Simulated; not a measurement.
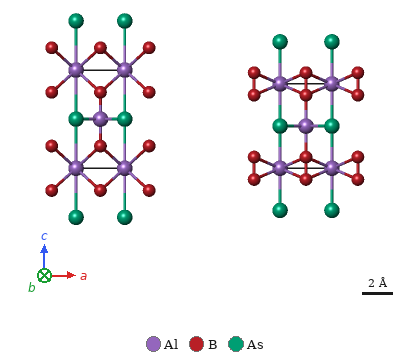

Two geometries of crystalline Al$_{2}$B$_{2}$As (a generated structure, set up in P4/mmm) (coarse preliminary run), drawn at one scale. One is the start of a relaxation, the other its converged end. Style: ball-and-stick. Shown: the cell of the calculation, along the b axis.

These are results of DFT PBE, scalar-relativistic, plane waves, PAW, not measurements. Settings: plane-wave cutoff 420 eV; k-point mesh 6 × 6 × 4; occupations gaussian; smearing width 0.1 eV; no spin polarisation; cell and atoms relaxed; force threshold 0.04 eV/Å; at most 70 steps.

> Which of the two is the end point?

The right one is the relaxed one. The largest moves relative to the cell, 0.54 Å, are those of B atoms. Al and As stay in place. The volume changes by −2.6 %, with a = b 3.339 → 3.555 Å (+6.5 %), c 6.730 → 5.779 Å (−14.1 %). Some distances before and after: B–B 3.047 → 1.537 Å, Al–As 3.365 → 2.889 Å, Al–B 1.842 → 2.121 Å, Al–B 2.810 → 2.629 Å. New near contacts form, among them: B–B (3.05 → 1.54 Å). The space group stays P4/mmm (No. 123). After 7 accepted moves (9 points after the start) the energy has fallen by 1075 meV per atom. Largest force component: 5.8 eV/Å at the start, 0.033 eV/Å at the end. The pressure goes from 12.27 to −0.16 GPa. The SCF was repeated twice at an unchanged geometry on a basis and grid sized afresh for the cell, which shifted the energy by 0.8 meV per atom at most. Cost: 28 s on 1 thread of Intel(R) Xeon(R) Platinum 8488C (Sapphire Rapids), on a shared host, peak memory 0.43 GiB.
